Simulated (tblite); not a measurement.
**Si4H10S3: geometry relaxation**

System: Si4H10S3.
Method: GFN2-xTB geometry optimisation, gas phase (tblite 0.8.0).

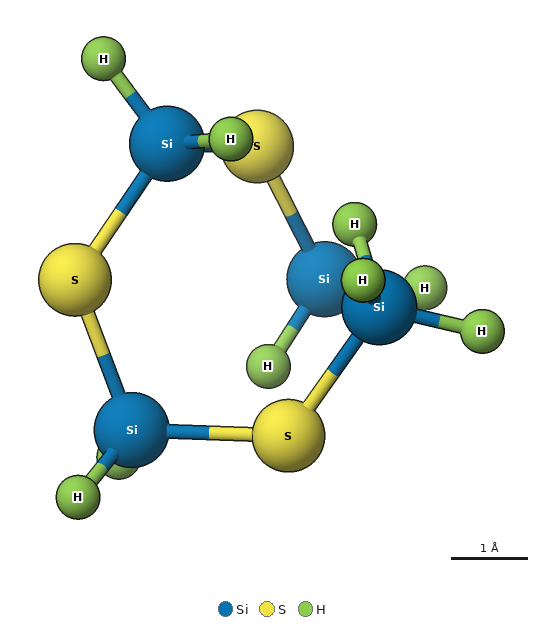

Figure 1. The starting structure (ball-and-stick view, seen at a tilt).

Input
```
{"job": {"kind": "relax", "xc": "GFN2-xTB", "basis": "xTB"}, "charge": 0, "multiplicity": 1}
Si    -0.465839     1.219220    -0.433773
S     -1.773364    -0.445022    -0.818931
Si    -1.114579    -2.414795    -1.397394
S      0.620843    -2.264943    -2.728226
Si     2.354460    -1.039231    -2.334211
S      2.595023    -0.771855    -0.213828
Si     1.191526    -1.437441     1.282187
H      0.760281     1.065096    -1.155464
H     -0.206419     1.311411     0.954268
H     -1.079177     2.442428    -0.856471
H     -0.746695    -3.155206    -0.234708
H     -2.161570    -3.082794    -2.074181
H      3.503090    -1.668325    -2.858543
H      2.166848     0.241186    -2.963863
H      1.383277    -2.835923     1.544191
H      1.404372    -0.709028     2.486103
H     -0.137246    -1.231197     0.848457
```

The first line tells a small driver script what to run in tblite; the rest is the geometry in Å.

Command:
```bash
OMP_NUM_THREADS=1 python <driver script> task.json out
```

Log
```
step      E/eV     max force
  0    -595.64940    1.440
  1    -595.76935    0.779
  2    -595.86078    0.537
  3    -595.90512    0.559
  4    -595.95554    0.557
  5    -595.99955    0.420
  6    -596.04222    0.458
  7    -596.08737    0.560
  8    -596.14332    0.631
  9    -596.18838    0.466
 10    -596.21167    0.310
 11    -596.22693    0.365
 12    -596.24156    0.460
 13    -596.26200    0.511
 14    -596.28516    0.446
 15    -596.30462    0.306
 16    -596.31944    0.237
 17    -596.33008    0.245
 18    -596.33720    0.214
 19    -596.34381    0.217
 20    -596.35136    0.256
 21    -596.36101    0.255
 22    -596.37224    0.300
 23    -596.38090    0.212
 24    -596.38459    0.122
 25    -596.38709    0.157
 26    -596.39131    0.194
 27    -596.39655    0.214
 28    -596.40148    0.213
 29    -596.40446    0.130
 30    -596.40615    0.102
 31    -596.40751    0.092
 32    -596.40940    0.147
 33    -596.41205    0.203
 34    -596.41515    0.197
 35    -596.41792    0.121
 36    -596.41991    0.087
 37    -596.42137    0.087
 38    -596.42273    0.099
 39    -596.42429    0.099
 40    -596.42656    0.123
 41    -596.43043    0.171
 42    -596.43674    0.250
 43    -596.44412    0.246
 44    -596.44906    0.169
 45    -596.45175    0.102
 46    -596.45346    0.090
 47    -596.45565    0.103
 48    -596.45922    0.153
 49    -596.46390    0.191
 50    -596.46871    0.147
 51    -596.47188    0.187
 52    -596.47397    0.117
 53    -596.47581    0.106
 54    -596.47968    0.091
 55    -596.48229    0.087
 56    -596.48623    0.110
 57    -596.48877    0.126
 58    -596.49082    0.116
 59    -596.49301    0.145
 60    -596.49566    0.107
 61    -596.49926    0.110
 62    -596.50036    0.123
 63    -596.50233    0.126
 64    -596.50479    0.123
 65    -596.50999    0.203
 66    -596.51866    0.270
 67    -596.52962    0.265
 68    -596.53983    0.238
 69    -596.54730    0.246
 70    -596.54683    0.311
 71    -596.55664    0.193
 72    -596.56076    0.179
 73    -596.56744    0.232
 74    -596.57484    0.240
 75    -596.58428    0.248
 76    -596.59207    0.160
 77    -596.59478    0.169
 78    -596.59796    0.148
 79    -596.59994    0.125
 80    -596.60200    0.113
 81    -596.60351    0.110
 82    -596.60623    0.114
 83    -596.60955    0.132
 84    -596.61255    0.109
 85    -596.61468    0.138
 86    -596.61634    0.112
 87    -596.61832    0.100
 88    -596.62047    0.142
 89    -596.62258    0.144
 90    -596.62439    0.097
 91    -596.62663    0.082
 92    -596.62760    0.089
 93    -596.62999    0.108
 94    -596.63161    0.104
 95    -596.63308    0.094
 96    -596.63445    0.099
 97    -596.63614    0.089
 98    -596.63760    0.094
 99    -596.63868    0.079
100    -596.63971    0.073
101    -596.64124    0.076
102    -596.64293    0.087
103    -596.64442    0.080
104    -596.64532    0.054
105    -596.64595    0.060
106    -596.64677    0.065
107    -596.64804    0.095
108    -596.64958    0.105
109    -596.65093    0.089
110    -596.65209    0.096
111    -596.65321    0.098
112    -596.65479    0.118
113    -596.65723    0.139
114    -596.65918    0.101
115    -596.66056    0.075
116    -596.66183    0.072
117    -596.66299    0.093
118    -596.66419    0.089
119    -596.66535    0.084
120    -596.66631    0.072
121    -596.66703    0.048
122    -596.66760    0.058
123    -596.66825    0.060
124    -596.66921    0.081
125    -596.67024    0.070
126    -596.67083    0.031
127    -596.67104    0.026
128    -596.67116    0.027
129    -596.67132    0.035
130    -596.67153    0.036
131    -596.67171    0.023
132    -596.67180    0.017
133    -596.67186    0.015
134    -596.67191    0.022
135    -596.67197    0.025
136    -596.67204    0.020
137    -596.67210    0.019
138    -596.67215    0.019
139    -596.67220    0.016
140    -596.67227    0.023
141    -596.67239    0.032
142    -596.67257    0.034
143    -596.67280    0.034
144    -596.67300    0.037
145    -596.67317    0.034
146    -596.67336    0.038
147    -596.67367    0.057
148    -596.67422    0.095
149    -596.67502    0.122
150    -596.67571    0.100
151    -596.67598    0.129
152    -596.67721    0.104
153    -596.67791    0.065
154    -596.67894    0.085
155    -596.68080    0.107
156    -596.68179    0.095
157    -596.68237    0.131
158    -596.68328    0.061
159    -596.68366    0.048
160    -596.68472    0.081
161    -596.68529    0.061
162    -596.68612    0.047
163    -596.68646    0.047
164    -596.68694    0.060
165    -596.68737    0.051
166    -596.68786    0.046
167    -596.68850    0.055
168    -596.68911    0.083
169    -596.68962    0.065
170    -596.69003    0.056
171    -596.69045    0.056
172    -596.69084    0.061
173    -596.69124    0.053
174    -596.69159    0.045
175    -596.69198    0.069
176    -596.69239    0.086
177    -596.69272    0.069
178    -596.69291    0.047
179    -596.69315    0.042
180    -596.69338    0.032
181    -596.69366    0.038
182    -596.69384    0.036
183    -596.69398    0.030
184    -596.69410    0.034
185    -596.69421    0.032
186    -596.69437    0.037
187    -596.69458    0.051
188    -596.69478    0.047
189    -596.69491    0.037
190    -596.69501    0.029
191    -596.69512    0.033
192    -596.69529    0.040
193    -596.69542    0.037
194    -596.69557    0.026
195    -596.69568    0.025
196    -596.69575    0.019
197    -596.69580    0.020
198    -596.69584    0.017
199    -596.69590    0.017
200    -596.69599    0.020
201    -596.69599    0.020
202    -596.69841    0.030
203    -596.69890    0.023
204    -596.69910    0.015
205    -596.69924    0.021
206    -596.69940    0.019
207    -596.69954    0.047
208    -596.69968    0.047
209    -596.69908    0.108
210    -596.69980    0.057
211    -596.70018    0.030
212    -596.70032    0.007
```

Trajectory as extended XYZ (Å, eV, eV/Å), 6 of the 28 frames kept, from step=0 to step=212
```
17
Properties=species:S:1:pos:R:3:forces:R:3 step=0 energy=-595.64940
Si   -0.4658    1.2192   -0.4338   -0.0050   0.0990  -0.6120
S    -1.7734   -0.4450   -0.8189   -0.8520   0.0620  -0.2430
Si   -1.1146   -2.4148   -1.3974    1.0330   0.9630  -0.2820
S     0.6208   -2.2649   -2.7282   -0.2790  -0.3440  -0.2140
Si    2.3545   -1.0392   -2.3342   -1.1440  -0.0070   0.7150
S     2.5950   -0.7719   -0.2138    0.5860   0.1340   0.3520
Si    1.1915   -1.4374    1.2822    0.5870  -0.3830  -0.0830
H     0.7603    1.0651   -1.1555    0.2830  -0.0670  -0.3540
H    -0.2064    1.3114    0.9543    0.0610  -0.0730   1.0040
H    -1.0792    2.4424   -0.8565   -0.5030   0.2360  -0.2720
H    -0.7467   -3.1552   -0.2347    0.2080  -0.3500   0.4740
H    -2.1616   -3.0828   -2.0742   -0.5110  -0.0990  -0.5860
H     3.5031   -1.6683   -2.8585    0.6400  -0.6070  -0.2130
H     2.1668    0.2412   -2.9639   -0.1190   0.3360  -0.0590
H     1.3833   -2.8359    1.5442    0.2190  -0.5160  -0.0390
H     1.4044   -0.7090    2.4861    0.3820   0.5100   0.4290
H    -0.1372   -1.2312    0.8485   -0.5850   0.1050  -0.0180
17
Properties=species:S:1:pos:R:3:forces:R:3 step=40 energy=-596.42656
Si   -0.8172    1.3242   -0.6249    0.0290   0.0410   0.0080
S    -2.1693   -0.2629   -1.1915    0.0920  -0.0400   0.0110
Si   -1.2234   -2.1600   -1.5436   -0.0750   0.0440   0.0190
S     0.6111   -2.2705   -2.6654   -0.0590  -0.0380   0.0110
Si    2.3672   -1.1749   -2.0963   -0.0120  -0.0350  -0.0720
S     2.8409   -0.7065   -0.0594    0.0330   0.1070   0.0490
Si    1.6367   -1.5999    1.4779   -0.0380  -0.0280   0.0840
H     0.4240    1.1638   -1.3758   -0.0790  -0.0090   0.0220
H    -0.5885    1.2530    0.8158   -0.0120  -0.0370  -0.0560
H    -1.5776    2.5080   -0.9979    0.0460  -0.0580  -0.0070
H    -1.0199   -2.8731   -0.2874    0.0020   0.0820  -0.0530
H    -2.1402   -2.7824   -2.4780    0.0320  -0.0150   0.0550
H     3.3982   -2.0717   -2.5822    0.0300   0.0050   0.0190
H     2.3213    0.1145   -2.7646    0.0050   0.0060   0.0260
H     1.8147   -3.0429    1.5074    0.0330  -0.0520  -0.0850
H     2.1756   -0.9449    2.6548    0.0280   0.0030   0.0180
H     0.2416   -1.2503    1.2567   -0.0540   0.0240  -0.0500
17
Properties=species:S:1:pos:R:3:forces:R:3 step=88 energy=-596.62047
Si   -1.0213    1.5165   -1.0021   -0.0190  -0.0740  -0.1200
S    -2.0091    0.0004   -2.2050    0.0340   0.0350   0.0300
Si   -1.2660   -1.9175   -1.6411    0.0150   0.0080  -0.0350
S     0.6502   -2.5349   -2.4512   -0.0650   0.0340   0.0330
Si    2.2111   -1.2335   -1.7798   -0.0770   0.0030   0.1100
S     1.8238   -0.3561    0.1536    0.0710  -0.0110  -0.0780
Si    2.0174   -1.9407    1.6006   -0.0450   0.0270  -0.0230
H     0.2470    1.7747   -1.6667   -0.0050   0.0470   0.0410
H    -0.8913    1.0081    0.3488   -0.0110  -0.0360   0.0680
H    -1.9622    2.6206   -1.0747   -0.0100   0.0240  -0.0530
H    -1.1762   -2.0125   -0.1921    0.0310   0.0030  -0.0100
H    -2.1596   -2.8461   -2.2981    0.0230   0.0000   0.0470
H     3.3571   -2.1195   -1.7099    0.0230   0.0540  -0.0020
H     2.3306   -0.0687   -2.6329    0.0010  -0.0010  -0.0120
H     2.0557   -3.1815    0.8423   -0.0110  -0.0570   0.0560
H     3.2584   -1.6721    2.3147   -0.0390  -0.0330  -0.0050
H     0.8293   -1.8137    2.4394    0.0850  -0.0230  -0.0480
17
Properties=species:S:1:pos:R:3:forces:R:3 step=128 energy=-596.67116
Si   -1.0865    1.5546   -1.1043   -0.0150   0.0030   0.0010
S    -1.7147   -0.0367   -2.4299   -0.0020   0.0120   0.0130
Si   -1.1466   -1.8764   -1.5069   -0.0040   0.0080   0.0040
S     0.7325   -2.6605   -2.2100   -0.0030  -0.0100  -0.0020
Si    2.2015   -1.1627   -1.7585   -0.0080  -0.0170  -0.0110
S     1.9923   -0.3870    0.2309    0.0000   0.0030   0.0200
Si    1.9942   -2.1027    1.5463    0.0070   0.0120  -0.0100
H     0.2837    1.9088   -1.4430   -0.0120  -0.0110   0.0180
H    -1.2336    1.0665    0.2603    0.0120   0.0070  -0.0240
H    -2.0389    2.6042   -1.4299    0.0110  -0.0040   0.0000
H    -1.0390   -1.7030   -0.0662   -0.0080  -0.0050  -0.0090
H    -2.1053   -2.8681   -1.9382    0.0190   0.0000  -0.0060
H     3.4491   -1.8818   -1.9166    0.0150   0.0030   0.0090
H     2.0358    0.0105   -2.5922   -0.0130   0.0030  -0.0030
H     1.8183   -3.2968    0.7358   -0.0160  -0.0140   0.0000
H     3.2802   -2.0811    2.2259    0.0070   0.0010   0.0030
H     0.8718   -1.8641    2.4422    0.0090   0.0070  -0.0030
17
Properties=species:S:1:pos:R:3:forces:R:3 step=176 energy=-596.69239
Si   -1.1871    1.5483   -1.1518    0.0250   0.0060  -0.0070
S    -1.4901    0.0094   -2.6415   -0.0140   0.0010  -0.0130
Si   -1.1971   -1.8851   -1.6962    0.0310   0.0400   0.0700
S     0.7481   -2.7345   -2.0606   -0.0040  -0.0080   0.0020
Si    2.1301   -1.1564   -1.6095   -0.0020   0.0240   0.0110
S     1.8522   -0.3922    0.3788    0.0020  -0.0080  -0.0300
Si    2.2096   -2.1027    1.6437   -0.0080  -0.0180  -0.0080
H     0.2225    1.9079   -1.1412   -0.0100  -0.0160  -0.0050
H    -1.6343    1.0159    0.1270   -0.0170  -0.0060  -0.0070
H    -2.0354    2.6126   -1.6627   -0.0060   0.0000   0.0160
H    -1.3678   -1.7484   -0.2576    0.0100   0.0000  -0.0220
H    -2.0931   -2.8189   -2.3359   -0.0170  -0.0200  -0.0230
H     3.4204   -1.7989   -1.7514    0.0080  -0.0030   0.0090
H     1.8953   -0.0060   -2.4578    0.0050  -0.0010   0.0080
H     1.4101   -3.2101    1.1369   -0.0060   0.0130   0.0290
H     3.6349   -2.3991    1.5814   -0.0010   0.0040   0.0000
H     1.7764   -1.6182    2.9438    0.0030  -0.0080  -0.0280
17
Properties=species:S:1:pos:R:3:forces:R:3 step=212 energy=-596.70032
Si   -1.3941    1.5151   -1.1256    0.0020  -0.0010   0.0030
S    -1.5062   -0.0336   -2.6281    0.0000   0.0000   0.0000
Si   -1.1171   -1.8693   -1.6025    0.0020  -0.0020   0.0020
S     0.8177   -2.6884   -2.0646   -0.0020   0.0020   0.0010
Si    2.1893   -1.0878   -1.6549   -0.0010  -0.0010   0.0000
S     2.0032   -0.3770    0.3610   -0.0010   0.0010   0.0000
Si    2.2949   -2.1431    1.5640   -0.0010   0.0030  -0.0020
H    -0.0064    1.6785   -0.7237   -0.0030  -0.0010   0.0010
H    -2.2436    1.0899   -0.0194    0.0010   0.0010  -0.0030
H    -1.9325    2.6565   -1.8443    0.0000   0.0010   0.0000
H    -1.1935   -1.6588   -0.1659    0.0010   0.0000  -0.0030
H    -2.0284   -2.8622   -2.1258    0.0000   0.0000   0.0010
H     3.4832   -1.7040   -1.8674    0.0000   0.0000   0.0000
H     1.8927    0.0787   -2.4602    0.0000   0.0010  -0.0010
H     1.2285   -3.0845    1.2519   -0.0040  -0.0040  -0.0020
H     3.6083   -2.6833    1.2431    0.0070  -0.0030  -0.0010
H     2.1991   -1.6034    2.9083   -0.0010   0.0030   0.0050
```

Key numbers

```json
{"quantity": "outcome", "value": "converged"}
{"quantity": "total energy", "value": "−596.7003 eV"}
{"quantity": "hardware", "value": "1 CPU thread, shared host"}
{"quantity": "wall time", "value": "12 s"}
{"quantity": "peak memory", "value": "0.18 GiB"}
```

Hardware used: one thread of Arm Neoverse V1. The machine was shared with other jobs.
